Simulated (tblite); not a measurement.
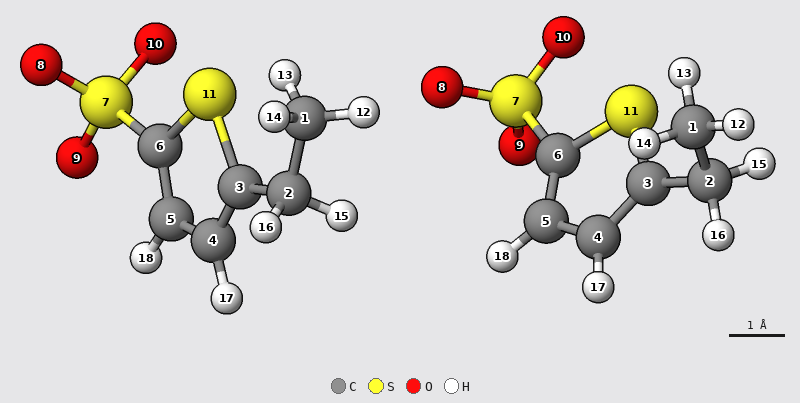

Two geometries of C₆H₇O₃S₂ (charge −1), drawn at one scale. One is the start of a relaxation, the other its converged end. Style: ball-and-stick. Shown from a free direction.

Theory: GFN2-xTB geometry optimisation, gas phase (tblite 0.8.0). 

Q: Which of the two is the end point?

A: The right one is the relaxed one. H16 moves most after the best rigid fit: 1.29 Å. Largest moves by element: H 1.29 Å, S 0.94 Å, O 0.89 Å, C 0.65 Å. Among the contacts that change: S7–S11 3.222 → 2.873 Å, S7–O10 1.682 → 1.463 Å, C6–S11 1.894 → 1.704 Å, C3–S11 1.870 → 1.748 Å. Among the angles between lasting bonds that change: S7–C6–S11 122.8° → 110.2°, C5–C6–S7 125.6° → 137.0°, C6–S7–O10 111.9° → 100.6°. Among other motions, torsion angles change about C2–C3 by about 70°, C6–S7 by about 55°, C1–C2 by about 45°. The energy falls by 2.381 eV in 201 geometry steps.

Timing: the GFN2-xTB geometry optimisation behind this (18 atoms in its input) needed 1.5 s on 2 threads of AMD EPYC 9R45, with a peak memory of 0.18 GiB. The host was shared with other jobs, which can slow a run.
